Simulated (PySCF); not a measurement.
```xyz
3
charge 0, multiplicity 1
Th    0.0760    0.0000   -0.0638
N    -1.3943    0.0000    0.9827
H     1.8770    0.0000    1.0765
```

Work out the structure from the coordinates.

Formula HNTh. The point group is Cs. Coordination: 1 Th bent.

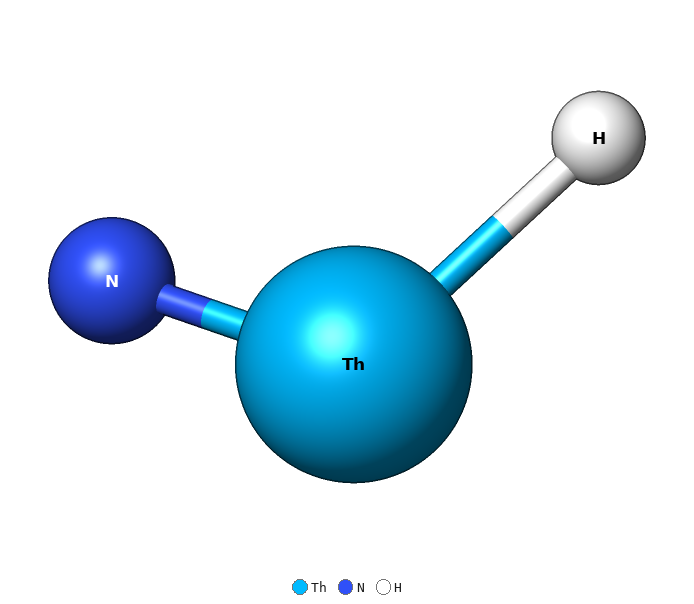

The search tried a few shapes and spins; others may lie lower.

Simulated data, not a measurement (program: PySCF).

Time and hardware: the PySCF run behind this (3 atoms in its input) took 38 s of wall time on 4 threads (processor not recorded).
